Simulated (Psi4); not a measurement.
**C2H6B− (SMILES [BH3-]C=C) at CAM-B3LYP/cc-pVDZ**

What is the vertical singlet–triplet gap of C2H6B− at CAM-B3LYP/cc-pVDZ? 

Program for the calculation: Psi4 1.11.

## Step 1: The structure to begin with

The species is C2H6B− (9 atoms), meant as a singlet with charge -1. As SMILES, `[BH3-]C=C`. The shape is that of a GFN2-xTB optimisation.

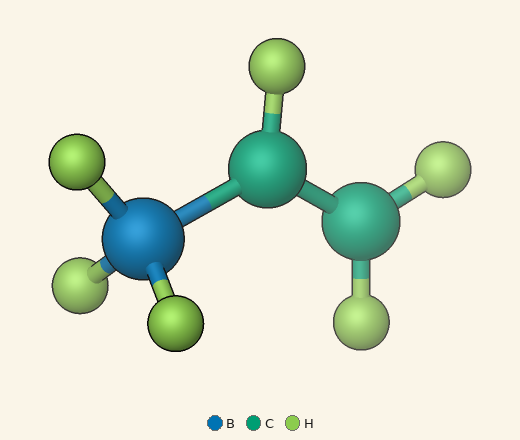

The structure, seen from a chosen angle (boron blue, carbon teal, hydrogen green).

## Step 2: Energy and forces at CAM-B3LYP/cc-pVDZ

The input, c2h6b.inp:

```
memory 1600 MB

molecule mol {
  -1 1
  B     -0.629450     0.770260    -0.695580
  C      0.561290    -0.121590    -0.051130
  C      0.475920    -0.957440     0.973350
  H     -1.515350     0.037540    -1.123250
  H     -0.196360     1.453510    -1.621580
  H     -1.107230     1.511780     0.156690
  H      1.558120    -0.038670    -0.502980
  H     -0.460650    -1.116340     1.494340
  H      1.313720    -1.539040     1.370140
  symmetry c1
}

set globals {
  puream               true
  e_convergence        1e-09
  d_convergence        1e-08
  scf_type             pk
  dft_radial_points    99
  dft_spherical_points 590
}

E, wfn = gradient("cam-b3lyp/cc-pVDZ", return_wfn=True)
oeprop(wfn, "WIBERG_LOWDIN_INDICES", "MULLIKEN_CHARGES", "MAYER_INDICES")
```

Launch:

```sh
$ psi4 c2h6b.inp c2h6b.out -n 1
```

c2h6b.out:

```text
[...]
  Running in c1 symmetry.
[...]
  Nuclear repulsion =   62.573911424317970
[...]
  Multiplicity = 1
[...]
  Nalpha       = 12
  Nbeta        = 12
[...]
    Number of basis functions: 72
[...]
   @RKS iter   1:  -104.28084440347199   -5.68448e-01   9.18583e-03 ADIIS/DIIS
[...]
   @RKS iter  11:  -104.57982326794081   -2.84217e-12   3.78346e-09 DIIS
[...]
    Orbital Energies [Eh]
    ---------------------
    Doubly Occupied:
       1A    -10.048477     2A    -10.037277     3A     -6.528482
       4A     -0.631095     5A     -0.443691     6A     -0.346682
       7A     -0.305237     8A     -0.244457     9A     -0.165041
      10A     -0.136542    11A     -0.119555    12A     -0.091580
[...]
  @RKS Final Energy:  -104.57982326794081
   => Energetics <=
    Nuclear Repulsion Energy =             62.5739114243179699
    One-Electron Energy =                -267.7781762517558946
    Two-Electron Energy =                 112.9156598711755350
    DFT Exchange-Correlation Energy =     -12.2912183116784206
    Empirical Dispersion Energy =           0.0000000000000000
    VV10 Nonlocal Energy =                  0.0000000000000000
    Total Energy =                       -104.5798232679408102
[...]
 Multipole Moments:
 ------------------------------------------------------------------------------------
     Multipole            Electronic (a.u.)      Nuclear  (a.u.)        Total (a.u.)
 ------------------------------------------------------------------------------------
 L = 1.  Multiply by 2.5417464519 to convert [e a0] to [Debye]
 Dipole X            :          1.5021147           -0.3628823            1.1392324
 Dipole Y            :         -1.1536688            0.0278860           -1.1257828
 Dipole Z            :          0.8505660            0.0890295            0.9395955
 Magnitude           :                                                    1.8568999
[...]
  -Total Gradient:
     Atom            X                  Y                   Z
    ------   -----------------  -----------------  -----------------
       1       -0.006300053594     0.002301842672    -0.000776020029
       2        0.005623312818    -0.010613569022     0.010850497677
       3       -0.006507725546     0.010180157562    -0.010102006174
       4        0.006111202127     0.004221290930     0.002860491206
       5       -0.001694204595    -0.004296936740     0.005462878608
       6        0.003647764682    -0.004790175007    -0.005145379674
       7       -0.006211708040     0.000752010998     0.001362742887
       8        0.010360894740     0.000518909445    -0.004325976252
       9       -0.005028909735     0.001725293169    -0.000186072559
[...]
  Mulliken Charges: (a.u.)
   Center  Symbol    Alpha    Beta     Spin     Total
       1     B     2.55675  2.55675  0.00000 -0.11350
       2     C     2.96000  2.96000  0.00000  0.08000
       3     C     3.04296  3.04296  0.00000 -0.08592
       4     H     0.60359  0.60359  0.00000 -0.20718
       5     H     0.61514  0.61514  0.00000 -0.23029
       6     H     0.60366  0.60366  0.00000 -0.20731
       7     H     0.54935  0.54935  0.00000 -0.09870
       8     H     0.52710  0.52710  0.00000 -0.05421
       9     H     0.54144  0.54144  0.00000 -0.08289
   Total alpha = 12.00000, Total beta = 12.00000, Total charge = -1.00000
[...]
```

It took 25 s on 1 thread of Intel Xeon Platinum 8488C (Sapphire Rapids), shared host; peak memory 0.84 GiB.

## Step 3: The triplet: a single-point energy at UCAM-B3LYP/cc-pVDZ

The input, input.inp:

```
memory 1600 MB

molecule molecule1 {
  -1 3
  B
  C 1 1.621288
  C 2 1.32495 1 127.37671
  H 1 1.226621 2 109.90299 3 -61.15809
  H 1 1.229583 4 108.88958 2 120.87627
  H 1 1.226576 4 108.78747 5 118.60259
  H 2 1.097595 3 115.11844 1 -179.8455
  H 3 1.08344 2 121.33473 7 179.99551
  H 3 1.094354 8 114.17279 2 179.92921
  units angstrom
  symmetry c1
  no_reorient
  no_com
}

set reference uks
set puream true
set e_convergence 1e-09
set d_convergence 1e-08
set scf_type pk
set dft_radial_points 99
set dft_spherical_points 590
set maxiter 200

energy("cam-b3lyp/cc-pVDZ")
```

Launch:

```sh
$ psi4 input.inp input.out -n 1
```

input.out:

```text
[...]
  Running in c1 symmetry.
[...]
  Nuclear repulsion =   62.573907730658220
[...]
  Multiplicity = 3
[...]
  Nalpha       = 13
  Nbeta        = 11
[...]
    Number of basis functions: 72
[...]
   @UKS iter   1:  -104.05683216847639   -3.44436e-01   1.01292e-02 ADIIS/DIIS
[...]
   @UKS iter  15:  -104.41911384067187   -2.56364e-11   9.99930e-09 DIIS
[...]
   @S^2 Observed:                2.007582702E+00
[...]
    Orbital Energies [Eh]
    ---------------------
    Alpha Occupied:
       1A    -10.072433     2A    -10.008441     3A     -6.528915
       4A     -0.664378     5A     -0.457300     6A     -0.353815
       7A     -0.317007     8A     -0.250831     9A     -0.213078
      10A     -0.133763    11A     -0.127653    12A     -0.120217
      13A      0.056835
    Alpha Virtual:
      14A      0.286827    15A      0.321475    16A      0.350921
      17A      0.394175    18A      0.406558    19A      0.423755
      20A      0.431324    21A      0.507133    22A      0.544737
      23A      0.614124    24A      0.669805    25A      0.698156
[...]
  @UKS Final Energy:  -104.41911384067187
   => Energetics <=
    Nuclear Repulsion Energy =             62.5739077306582203
    One-Electron Energy =                -267.5673617280769463
    Two-Electron Energy =                 112.8952258525121408
    DFT Exchange-Correlation Energy =     -12.3208856957652895
    Empirical Dispersion Energy =           0.0000000000000000
    VV10 Nonlocal Energy =                  0.0000000000000000
    Total Energy =                       -104.4191138406718693
[...]
 Multipole Moments:
 ------------------------------------------------------------------------------------
     Multipole            Electronic (a.u.)      Nuclear  (a.u.)        Total (a.u.)
 ------------------------------------------------------------------------------------
 L = 1.  Multiply by 2.5417464519 to convert [e a0] to [Debye]
 Dipole X            :         -0.0002672            0.0030159            0.0027487
 Dipole Y            :         -0.2315895           -0.2821912           -0.5137807
 Dipole Z            :          2.1412466           -0.2464661            1.8947804
 Magnitude           :                                                    1.9632043
[...]
```

Wall time 34 s (1 thread of Intel Xeon Platinum 8488C (Sapphire Rapids), shared host); peak memory 0.84 GiB.

## Step 4: Summary of results

Level: CAM-B3LYP/cc-pVDZ.

| quantity | value |
| --- | --- |
| singlet: total energy | -104.57982 Eh |
| singlet: HOMO energy | -2.49 eV |
| singlet: LUMO energy | 7.28 eV |
| singlet: HOMO–LUMO gap (to an unbound level, set by the basis) | 9.77 eV |
| singlet: largest force on an atom | 0.832 eV/Å |
| triplet: total energy | -104.41911 Eh |
| triplet: HOMO energy (highest over α and β) | 1.55 eV |
| triplet: LUMO energy (lowest over α and β) | 2.93 eV |
| triplet: ⟨S²⟩ | 2.008 |
| vertical energy of the triplet above the singlet | 4.373 eV |

At this shape the triplet lies 4.37 eV (101 kcal/mol) above the singlet. For an anion a state so high probably lies above electron detachment. The largest force (singlet) is 0.83 eV/Å: the shape isn't a stationary point for this species at this level. The HOMO (triplet) lies at positive energy, 1.55 eV; only total energies tell whether the electron is bound.
